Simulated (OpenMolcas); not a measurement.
**BClO: single-point calculation**

- system: BClO (boron chloride oxide)
- method: FNO-MP2/aug-pcseg-1, RHF (OpenMolcas 26.06)

The geometry comes from this level: GFN2-xTB.

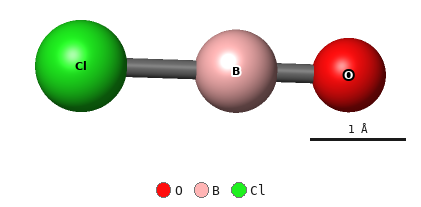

**Figure 1.** The input geometry (ball-and-stick view, seen at a tilt). Bond lengths as drawn: B–Cl 1.64 Å and B–O 1.19 Å.

**Input file**
```
* BClO FNO-MP2
>>> EXPORT MOLCAS_PRINT=2
&GATEWAY
BASLIB=$CurrDir
COORD
3
bohr
O      1.92668917     1.14555198     1.18483938
B      0.21369023     0.12589355     0.13127927
Cl    -2.14037940    -1.27142663    -1.31611866
BASIS=aug-pcseg-1
GROUP=NoSym
RICD
&SEWARD
&SCF
PRORBITALS=0
&MBPT2
FNOMP2=0.6
DOMP2
FROZEN=7
```

Machine: 1 thread of Arm Neoverse V2, 24 GiB of memory available, shared host.

Command:
```bash
export MOLCAS_MEM=1860
pymolcas job.inp > job.log
```

**The program's output**
```
--- Start Module: gateway ---

                                              &GATEWAY

                       available to each process: 1.9 GB of memory, 1 thread

 Basis Set     1 Label: O.AUG-PCSEG-1
 Basis set is read from library:.
 basistype.tbl is not found

 Basis Set     2 Label: B.AUG-PCSEG-1
 Basis set is read from library:.
 basistype.tbl is not found

 Basis Set     3 Label: CL.AUG-PCSEG-1
 Basis set is read from library:.
 basistype.tbl is not found

++    Symmetry information:
      ---------------------

                    Character Table for C1

                             E
                    a        1  x, y, xy, Rz, z, xz, Ry, yz, Rx, I
--

++    Basis set information:
      ----------------------

      Basis set label: O.AUG-PCSEG-1.........

      Electronic valence basis set:
      ------------------
      Associated Effective Charge   8.000000 au
      Associated Actual Charge      8.000000 au
      Nuclear Model: Point charge

      Shell  nPrim  nBasis  Cartesian Spherical Contaminant
         s       9       4        X
         p       5       3        X
         d       2       2                 X

      Basis set label: B.AUG-PCSEG-1.........

      Electronic valence basis set:
      ------------------
      Associated Effective Charge   5.000000 au
      Associated Actual Charge      5.000000 au
      Nuclear Model: Point charge

      Shell  nPrim  nBasis  Cartesian Spherical Contaminant
         s       9       4        X
         p       5       3        X
         d       2       2                 X

      Basis set label: CL.AUG-PCSEG-1.........

      Electronic valence basis set:
      ------------------
      Associated Effective Charge  17.000000 au
      Associated Actual Charge     17.000000 au
      Nuclear Model: Point charge

      Shell  nPrim  nBasis  Cartesian Spherical Contaminant
         s      13       5        X
         p      10       4        X
         d       2       2                 X
--

++    Molecular structure info:
      -------------------------

                    ************************************************
                    **** Cartesian Coordinates / bohr, angstrom ****
                    ************************************************

     Center  Label                x              y              z                     x              y              z
        1      O1               1.926689       1.145552       1.184839              1.019560       0.606200       0.626990
        2      B2               0.213690       0.125894       0.131279              0.113080       0.066620       0.069470
        3      CL3             -2.140379      -1.271427      -1.316119             -1.132640      -0.672810      -0.696460

                    ***************************************
                    *    InterNuclear Distances / bohr    *
                    ***************************************

               1 O1            2 B2            3 CL3
    1 O1       0.000000
    2 B2       2.254785        0.000000
    3 CL3      5.351413        3.096629        0.000000

                    *******************************************
                    *    InterNuclear Distances / angstrom    *
                    *******************************************

               1 O1            2 B2            3 CL3
    1 O1       0.000000
    2 B2       1.193181        0.000000
    3 CL3      2.831846        1.638665        0.000000
--

            Nuclear Potential Energy             70.60310213 au

--- Stop Module: gateway /rc=_RC_ALL_IS_WELL_ ---

--- Start Module: seward ---

                                              &SEWARD

                       available to each process: 1.9 GB of memory, 1 thread

               SEWARD will generate:
                  Multipole Moment integrals up to order  2
                  Kinetic Energy integrals
                  Nuclear Attraction integrals (point charge)
                  One-Electron Hamiltonian integrals
                  Velocity integrals
                  Orbital angular momentum around ( -0.6725  -0.3994  -0.4135 )
                  Velocity quadrupole around ( -0.6725  -0.3994  -0.4135 )
                  RI decomposed two-electron repulsion integrals stored Cholesky style
                   - acCD auxiliary basis
                   - CD Threshold:   1.00E-04

                   Integrals are discarded if absolute value <: 1.00E-14
                   Integral cutoff threshold is set to       <: 1.00E-16

            Nuclear Potential Energy             70.60310213 au

      Basis set specifications :
      Symmetry species         a
      Basis functions           73

--- Stop Module: seward /rc=_RC_ALL_IS_WELL_ ---

--- Start Module: scf ---

                                                &SCF

                       available to each process: 1.9 GB of memory, 1 thread

++    Input section:
      --------------

      Header of the integral files:

      Cartesian coordinates in angstrom:
      -----------------------------------------------------
      No.  Label        X            Y            Z
      -----------------------------------------------------
       1   O1         1.01956000   0.60620000   0.62699000
       2   B2         0.11308000   0.06662000   0.06947000
       3   CL3       -1.13264000  -0.67281000  -0.69646000
      -----------------------------------------------------
      Nuclear repulsion energy =   70.60310213
--

++    Orbital specifications:
      -----------------------

      Symmetry species               1
                                     a
      Frozen orbitals                0
      Occupied orbitals             15
      Secondary orbitals            58
      Deleted orbitals               0
      Total number of orbitals      73
      Number of basis functions     73
--

      Molecular charge                           0.000

++    Optimization specifications:
      ----------------------------

      SCF Algorithm: LK-RI/DF
      LK screening threshold:                     4.50E-02
      Local-Exchange (LK) algorithm.
       - the density matrix is decomposed
      The actual AO density is used
      Number of density matrices in core                 5
      Maximum number of NDDO SCF iterations            400
      Maximum number of HF SCF iterations              400
      Threshold for SCF energy change             1.00E-09
      Threshold for density matrix                1.00E-04
      Threshold for Fock matrix                   1.50E-04
      Threshold for linear dependence             1.00E-09
      Threshold at which DIIS is turned on        1.50E-01
      Maximum depth in the DIIS procedure                5
      Maximum depth in the BFGS Hessian update          30
      Threshold at which QNR/C2DIIS is turned on  7.50E-02
      Threshold for Norm(delta) (QNR/C2DIIS)      1.00E-03
      All orbitals punched on: SCFORB
--

      Input vectors read from INPORB
      Orbital file label: *Guess orbitals

++ Convergence information
                                   SCF        iterations: Energy and convergence statistics

Iter     Tot. SCF        One-elec.       Two-elec.     Energy      Max Dij or  Max Fij      DNorm      TNorm      AccCon     Time
         Energy          Energy          Energy        Change      Delta Norm                                                in Sec.
   1  -558.630163745  -908.681177713   279.447911834   0.00E+00    3.70E-01*   1.76E-01*    7.84E+00   1.26E+02   None         0.
   2  -558.898899559  -910.817836584   281.315834891  -2.69E-01*   3.27E-01*   1.20E-01*    8.16E+00   1.27E+02   EDIIS        0.
   3  -558.986014752  -912.277022962   282.687906076  -8.71E-02*   5.46E-02*   6.86E-02*    8.13E+00   1.27E+02   EDIIS        0.
   4  -559.069122823  -910.960770573   281.288545615  -8.31E-02*   1.04E-02*   1.30E-02*    8.15E+00   1.27E+02   c2DIIS       0.
   5  -559.074163748  -911.327327986   281.650062104  -5.04E-03*   6.11E-03*   2.27E-03*    8.16E+00   1.27E+02   QNRc2DIIS    0.
   6  -559.074237432  -911.288360162   281.611020596  -7.37E-05*   3.71E-03*   1.12E-03*    8.16E+00   1.27E+02   QNRc2DIIS    0.
   7  -559.074257145  -911.298818714   281.621459434  -1.97E-05*   8.03E-04    3.11E-04*    8.16E+00   1.27E+02   QNRc2DIIS    0.
   8  -559.074258409  -911.301139968   281.623779425  -1.26E-06*   2.41E-04    9.25E-05     8.16E+00   1.27E+02   QNRc2DIIS    0.
   9  -559.074258581  -911.301371942   281.624011227  -1.72E-07*   9.55E-05    2.27E-05     8.16E+00   1.27E+02   QNRc2DIIS    0.
  10  -559.074258593  -911.300718686   281.623357958  -1.21E-08*   1.10E-05    3.12E-06     8.16E+00   1.27E+02   QNRc2DIIS    0.
  11  -559.074258593  -911.300937715   281.623576988  -3.07E-10    3.15E-06    7.82E-07     8.16E+00   1.27E+02   QNRc2DIIS    0.

       Convergence after  11 Iterations
--

 *****************************************************************************************************************************
 *                                             SCF/KS-DFT Program, Final results                                             *
 *                                                       Final Results                                                       *
 *****************************************************************************************************************************

::    Total SCF energy                               -559.0742585931
      One-electron energy                            -911.3009377152
      Two-electron energy                             281.6235769877
      Nuclear repulsion energy                         70.6031021344
      Kinetic energy (interpolated)                   559.8041342308
      Virial theorem                                    0.9986961946
      Total spin, S(S+1)                                0.0000000000
      Total spin, S                                     0.0000000000
      Max non-diagonal density matrix element           0.0000021874
      Max non-diagonal Fock matrix element              0.0000003346

      No orbitals printed

++    Molecular charges:
      ------------------

      Mulliken charges per centre
      ---------------------------

                O1      B2      CL3
      Total    8.6001  3.7453 17.6546

      N-E     -0.6001  1.2547 -0.6546

      Total electronic charge=   30.000000

      Total            charge=   -0.000000
--

++    Molecular properties:
      ---------------------

      Charge (e):
                      =   -0.0000
      Dipole Moment (debye):
      Origin of the operator (angstrom)=   -0.3559   -0.2113   -0.2188
                   X= -2.4164E+00               Y= -1.4387E+00               Z= -1.4862E+00           Total=  3.1808E+00
      Quadrupole Moment (debye*angstrom):
      Origin of the operator (angstrom)=   -0.3559   -0.2113   -0.2188
                  XX= -2.6349E+01              XY= -2.3175E+00              XZ= -2.3955E+00              YY= -2.3833E+01
                  YZ= -1.4252E+00              ZZ= -2.3927E+01
      In traceless form (debye*angstrom)
                  XX= -2.4691E+00              XY= -3.4762E+00              XZ= -3.5933E+00              YY=  1.3054E+00
                  YZ= -2.1379E+00              ZZ=  1.1637E+00
--

--- Stop Module: scf /rc=_RC_ALL_IS_WELL_ ---

--- Start Module: mbpt2 ---

                                               &MBPT2

                       available to each process: 1.9 GB of memory, 1 thread

WARNING!
Default frozen orbitals as non valence orbitals is overwritten by user input.
Default values:   7

      Cartesian coordinates in angstrom:
      -----------------------------------------------------
      No.  Label        X            Y            Z
      -----------------------------------------------------
       1   O1         1.01956000   0.60620000   0.62699000
       2   B2         0.11308000   0.06662000   0.06947000
       3   CL3       -1.13264000  -0.67281000  -0.69646000
      -----------------------------------------------------
      Nuclear repulsion energy =   70.60310213

      Contents of RUNFILE file:
      -------------------------

      Symmetry species                           1
                                                 a
      Number of basis functions                 73
      Frozen occupied orbitals                   7
      Active occupied orbitals                   8
      Active external orbitals                  58
      Deleted external orbitals                  0

      Reference numbers of frozen occupied orbitals according to the original input sequence
      symmetry species 1                        1  2  3  4  5  6  7

      Energies of the active occupied orbitals

      symmetry species 1                    -1.343178     -1.190908     -0.689700     -0.630656     -0.579031
                                            -0.579031     -0.501062     -0.501062

      Energies of the active external orbitals

      symmetry species 1                     0.030655      0.049406      0.049406      0.059204      0.094428
                                             0.105561      0.105561      0.152915      0.162779      0.162780
                                             0.186780      0.186780      0.209811      0.215024      0.215024
                                             0.225498      0.269343      0.329962      0.329962      0.336477
                                             0.336477      0.386237      0.430680      0.430680      0.434980
                                             0.520009      0.520009      0.554626      0.672238      0.672238
                                             0.726250      0.802612      0.814247      0.814247      0.941041
                                             0.953489      0.953489      1.099515      1.099515      1.111256
                                             1.111256      1.143100      1.388336      1.455288      1.455289
                                             1.599401      1.802796      1.802796      1.833896      2.043614
                                             2.043615      2.186722      2.819212      2.819212      2.992486
                                             3.225792      3.225793      3.987171

      ********************************************************************************************************
      *                                               Results                                                *
      ********************************************************************************************************

-------------------------------------------------------
 Start FNO-MP2 section
-------------------------------------------------------

 NOs specified:  60% of the total virtual space
 ------------------------------------------------------
    Symm.     Trace     (Full Dmat)     (Partial Dmat)
 ------------------------------------------------------
       1               0.306630E-01      0.304949E-01
 ------------------------------------------------------
   Sum :               0.306630E-01      0.304949E-01
 ------------------------------------------------------

 Secondary orbitals after selection:  34
 Deleted orbitals after selection:    24

 Energies of the active virtual orbitals

 symmetry species 1                          0.172463      0.172463      0.225990      0.260339      0.289695
                                             0.329143      0.457197      0.481984      0.481985      0.617923
                                             0.635890      0.635890      0.641951      0.863934      0.863937
                                             0.881265      0.917327      1.017711      1.086764      1.146886
                                             1.176489      1.246812      1.246812      1.501584      1.786385
                                             1.822250      1.822253      2.016690      2.457950      2.714383
                                             2.790875      3.146276      3.146277      3.551442

-------------------------------------------------------
 End FNO-MP2 section
-------------------------------------------------------

       SCF energy                           =     -559.0742585931 a.u.
       Second-order correlation energy      =       -0.4005117867 a.u.
       ( Opposite-Spin contribution         =       -0.2887520258 )
       ( Same-Spin contribution             =       -0.1109793158 )
       ( Truncation error estimate          =       -0.0007804451 )

       Total energy                         =     -559.4747703798 a.u.

       Reference weight ( Cref**2 )         =        0.87703

::    Total MBPT2 energy                             -559.4747703798

       Zeroth-order energy (E0)             =     -277.4506816054 a.u.

       Shanks-type energy S1(E)             =     -559.4753407800 a.u.

--- Stop Module: mbpt2 /rc=_RC_ALL_IS_WELL_ ---

.##################.
.# Happy landing! #.
.##################.

    Timing: Wall=2.14 User=1.80 System=0.33
```

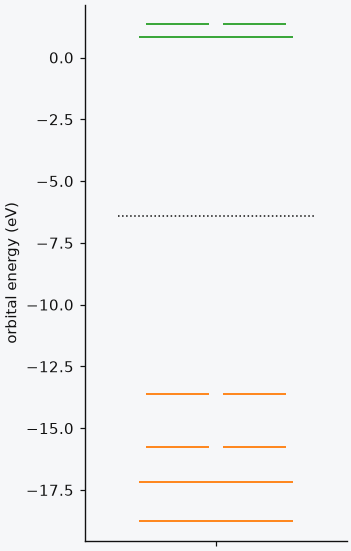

**Figure 2.** Orbital energies near the frontier (SCF reference); the dotted line parts filled from empty levels, and levels within 0.02 eV of each other stand side by side. Highest filled −13.63 eV, lowest empty 0.83 eV, 14.46 eV apart.

**Key numbers**

```tsv
quantity	value
outcome	converged
total energy	−559.474770 hartree
SCF energy	−559.074259 hartree
correlation energy	−0.400512 hartree
basis functions	73
HOMO of the SCF reference	−13.63 eV
LUMO of the SCF reference	0.83 eV
wall time	2.4 s
peak memory	0.092 GiB
```
